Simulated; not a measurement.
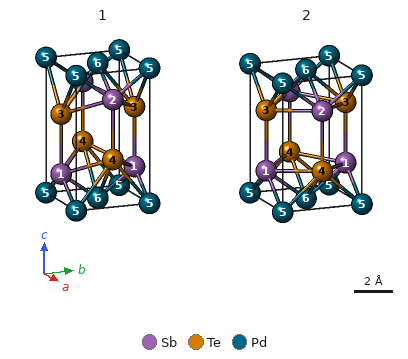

Two geometries of a crystal of SbTePd (built on the matlockite type) (coarse preliminary run), drawn at one scale. One is the start of a relaxation, the other its converged end. The picture is a ball-and-stick view of the cell of the calculation, seen slightly off an axis.

Theory: DFT PBE, scalar-relativistic, plane waves, PAW. Set-up: plane-wave cutoff 420 eV; k-point mesh 4 × 4 × 4; occupations gaussian; smearing width 0.1 eV; no spin polarisation; cell and atoms relaxed; force threshold 0.04 eV/Å; at most 70 steps.

Which geometry has the lower energy?

Structure 2 is the relaxed one. Case: matlockite type (P4/nmm, No. 129). The largest moves relative to the cell, 0.47 Å, are those of Te3 and Te4. Te4 goes along −c. Largest moves by element: Te 0.47 Å, Sb 0.29 Å. Pd stays in place. Cell: a = b 4.238 → 4.580 Å (+8.1 %), c 7.458 → 7.112 Å (−4.6 %). Volume +11.4 %. Some distances before and after: Te3–Pd5 3.371 → 3.061 Å, Sb1–Pd5 2.615 → 2.881 Å, Sb1–Te4 3.188 → 3.251 Å, Sb1–Te3 3.304 → 3.333 Å. The space group stays P4/nmm (No. 129). Over 5 accepted moves (6 points after the start) the energy falls by 176 meV per atom. Largest force component: 2.2 eV/Å at the start, 0.03 eV/Å at the end. The pressure goes from 11.43 to 0.11 GPa. At 1 point the geometry stayed and the basis and grid were re-selected for the new cell (energy shift of 0.9 meV per atom at most each time).

Limits of the set-up: the k-point mesh is coarse for a cell with partly filled bands.

The PBE cell relaxation behind this (6 atoms in its input) took 70 s of wall time on one thread of Arm Neoverse V1, with a peak memory of 0.48 GiB. Command: `dft run input.yaml --threads 1 --pin off --max-ram 2560MiB --backend cpu --events-out ev --progress --plain --runs-dir out`. The host was shared, and the program was a development build.
